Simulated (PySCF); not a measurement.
NMR shielding calculation of CH7BF3NSi2

The run: NMR shielding calculation of CH7BF3NSi2, SMILES BN([SiH3])[SiH2]C(F)(F)F. Method and program: GIAO PBE0/pcSseg-1 NMR shielding, non-relativistic, gas phase (PySCF 2.14.0).

The geometry comes from this level: GFN2-xTB. It belongs to a series of runs on one base structure; here: PBE0/pcSseg-1; aux def2-qzvpp-jkfit. Figures and captions count atoms from 1; the log counts them from 0 in places.

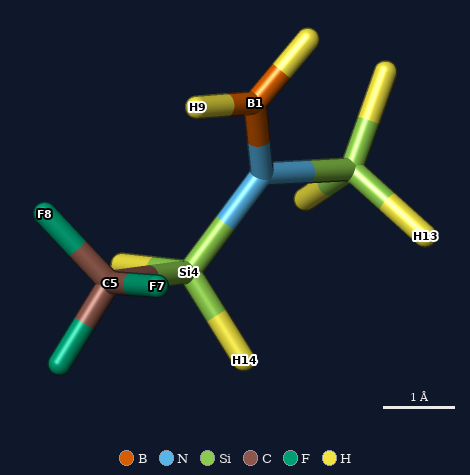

Fig. 1: The input geometry (stick view, seen at a tilt; atoms are numbered from 1 in the order of the input).

**Summary**

```tsv
quantity	value
outcome	converged
total energy	−999.755661 hartree
HOMO	−8.89 eV
LUMO	−0.63 eV
dipole moment	3.36 D
isotropic shielding, B	49.9 ppm
isotropic shielding, N	158.1 ppm
isotropic shielding, Si	385.0 to 386.5 ppm
isotropic shielding, C	48.9 ppm
isotropic shielding, F	240.6 to 244.2 ppm
hardware	1 CPU thread, shared host
wall time	25 s
peak memory	0.79 GiB
```

**Notes**

Settings chosen away from the usual ones: PBE0/pcSseg-1; aux def2-qzvpp-jkfit.

**Input**
```
{"job": {"kind": "nmr", "xc": "PBE0", "basis": "pcSseg-1", "pop": true, "scf": {"aux": "def2-qzvpp-jkfit"}}, "charge": 0, "multiplicity": 1}
B     -0.361302     0.712171     1.536047
N     -0.667359     0.195198     0.252339
Si    -2.298436     0.344360    -0.428119
Si     0.473794    -0.592850    -0.786766
C      2.277198    -0.428349    -0.100239
F      3.150758    -0.952259    -0.991177
F      2.680665     0.840229     0.095850
F      2.503632    -1.084421     1.051608
H      0.719498     0.622981     1.966737
H     -1.210511     1.223502     2.155889
H     -2.569638    -0.931202    -1.091343
H     -3.230267     0.594927     0.662884
H     -2.260940     1.439644    -1.397875
H      0.544284     0.060668    -2.094274
H      0.244209    -2.036609    -0.853476
```

The first line tells a small driver script what to run in PySCF; the rest is the geometry in Å.

Launch command:
```bash
OMP_NUM_THREADS=1 python <driver script> task.json out
```

**What the program printed**
```
final grid: 129680 points
cycle   1  E = -999.6165154901  dE =  8.303e-01  |g| = 8.929e-01  |ddm| = 3.401e+00
cycle   2  E = -999.4613869946  dE =  1.551e-01  |g| = 1.349e+00  |ddm| = 1.144e+00
cycle   3  E = -999.7547739162  dE = -2.934e-01  |g| = 5.999e-02  |ddm| = 6.922e-01
cycle   4  E = -999.7552296662  dE = -4.558e-04  |g| = 4.265e-02  |ddm| = 9.107e-02
cycle   5  E = -999.7556296209  dE = -4.000e-04  |g| = 1.297e-02  |ddm| = 3.749e-02
cycle   6  E = -999.7556595387  dE = -2.992e-05  |g| = 2.073e-03  |ddm| = 9.431e-03
cycle   7  E = -999.7556605701  dE = -1.031e-06  |g| = 3.474e-04  |ddm| = 2.336e-03
cycle   8  E = -999.7556606010  dE = -3.095e-08  |g| = 1.005e-04  |ddm| = 4.752e-04
cycle   9  E = -999.7556606033  dE = -2.247e-09  |g| = 2.612e-05  |ddm| = 1.074e-04
cycle  10  E = -999.7556606034  dE = -9.891e-11  |g| = 9.227e-06  |ddm| = 2.292e-05
converged SCF energy = -999.7556606034

GIAO shielding tensors (ppm)
atom      isotropic    diamagn.    paramagn.     s11        s22        s33       span
  0 B       49.855     197.255    -147.400     12.895     23.703    112.967    100.072
  1 N      158.148     330.990    -172.842     37.129    165.792    271.523    234.394
  2 Si     386.500     879.330    -492.830    328.623    376.865    454.013    125.390
  3 Si     385.048     880.860    -495.813    357.652    368.579    428.911     71.259
  4 C       48.929     251.469    -202.540     46.474     47.934     52.379      5.906
  5 F      244.111     471.393    -227.283    143.520    256.512    332.300    188.780
  6 F      244.219     475.255    -231.037    145.101    261.444    326.111    181.010
  7 F      240.615     474.567    -233.952    141.329    257.742    322.774    181.445
  8 H       26.040      32.155      -6.114     23.931     24.862     29.328      5.396
  9 H       26.212      31.522      -5.310     24.353     25.925     28.360      4.007
 10 H       26.856      28.894      -2.038     23.330     25.957     31.280      7.950
 11 H       26.723      28.826      -2.103     23.535     25.181     31.453      7.919
 12 H       26.745      28.865      -2.119     23.236     25.200     31.800      8.564
 13 H       26.793      29.643      -2.850     23.054     26.402     30.922      7.869
 14 H       26.742      29.547      -2.805     23.151     25.858     31.218      8.067
```

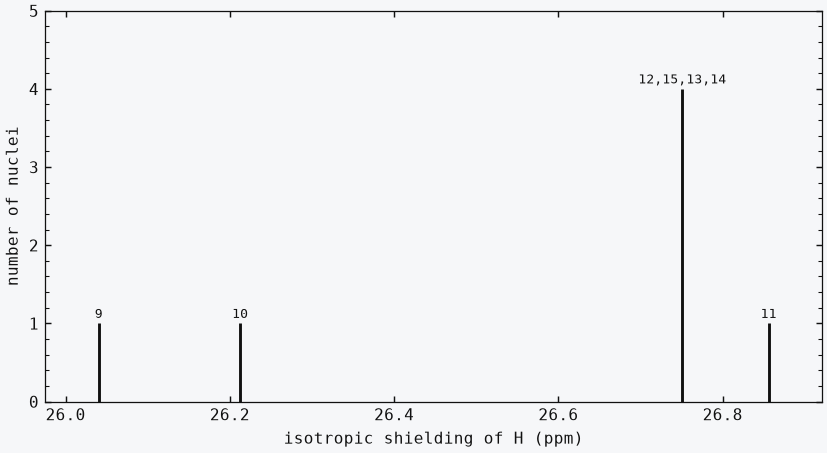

Fig. 2: Isotropic shieldings of the hydrogen nuclei in this fixed geometry, labelled by atom number; shielding grows to the right, so chemical shift grows to the left. The least shielded is H9 (26.0 ppm), the most shielded H11 (26.9 ppm).

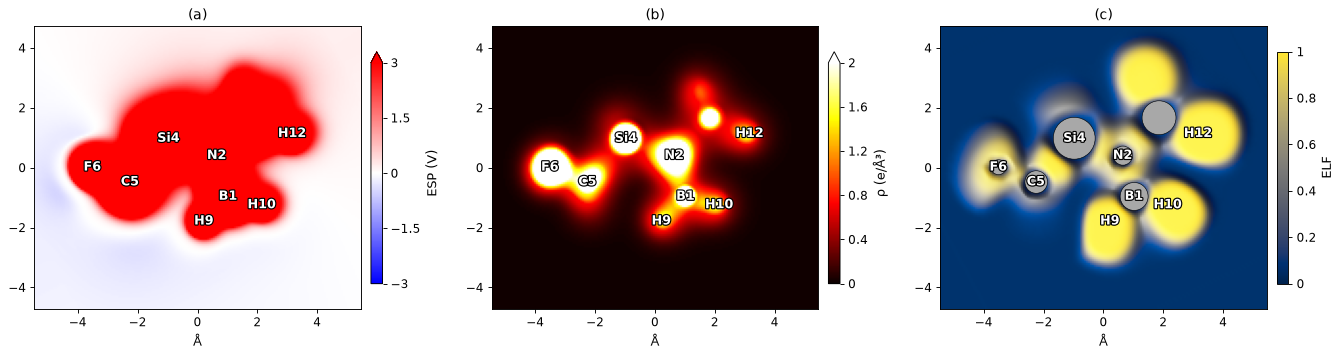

Fig. 3: (a) molecular electrostatic potential; (b) electron density; (c) ELF on the plane of atoms Si4, C5 and F6. Grey discs, where drawn, cover atomic cores. B–H (1.17 Å): ρ at the midpoint is about 1.3 e/Å³; the ELF climbs to about 1 towards the hydrogen, as it does in any bond to H (a covalent bond by its length).

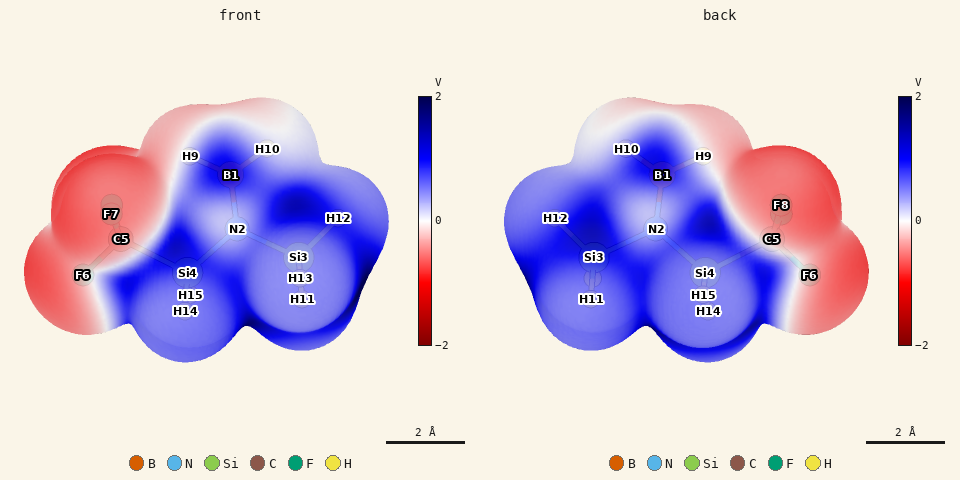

Fig. 4: The electrostatic potential painted on the density surface at 0.002 e/bohr³, seen face on and from behind; red is negative and blue positive.

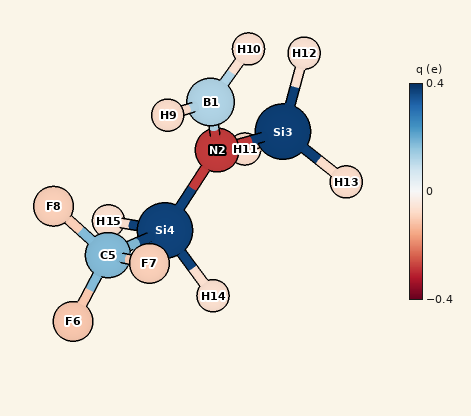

Fig. 5: Hirshfeld charges, as the colour of each atom (ball-and-stick view, seen at a tilt; atoms are numbered from 1 in the order of the input). By element: B +0.12, N −0.28, Si +0.37 to +0.38, C +0.17, F −0.11 to −0.10 and H −0.07 to −0.06 e.

Hardware used: one thread of Arm Neoverse V2. The machine was shared with other jobs.
